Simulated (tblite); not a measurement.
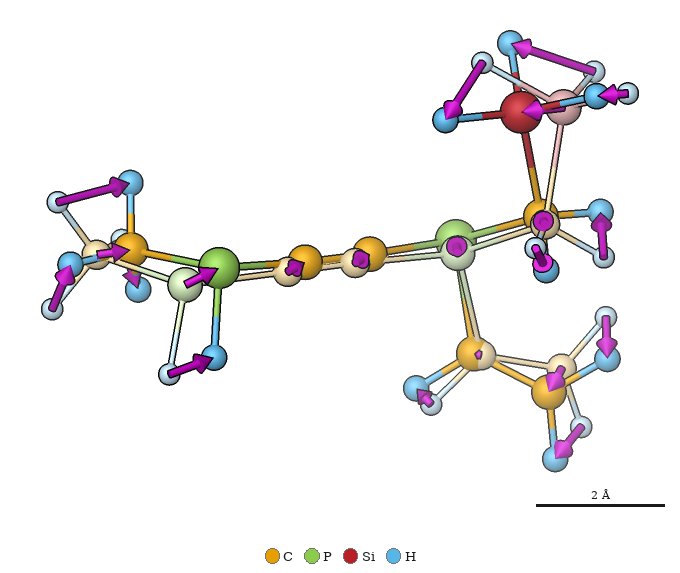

A relaxation of C6H12P2Si. The starting structure is drawn faded, the final one solid; purple arrows show the displacements, at their true length. The two geometries are superimposed by the best rigid fit.

Style: ball-and-stick. Shown at a tilt.

Method: GFN2-xTB geometry optimisation, gas phase in tblite 0.8.0. 

What happened in the run?

Answer. The energy falls by 148.0 kJ/mol in 190 geometry steps. The atom that moves furthest after the best rigid fit is an H atom (1.54 Å). By element the largest moves are H 1.54 Å, Si 0.78 Å, P 0.61 Å, C 0.57 Å. Near-neighbour distances that change, for instance: C–P 1.834 → 1.765 Å, H–P 1.473 → 1.407 Å, C–Si 1.859 → 1.906 Å, H–Si 1.495 → 1.466 Å. Bond angles that change, for instance: C–P–H 111.9° → 94.5°, C–P–C 112.3° → 98.7°, C–P–C 108.6° → 95.7°. Among other motions, groups turn about C–P by about 40°, C–P by about 20°. Cost: 1.8 s on 1 thread of Arm Neoverse V2, on a shared host.
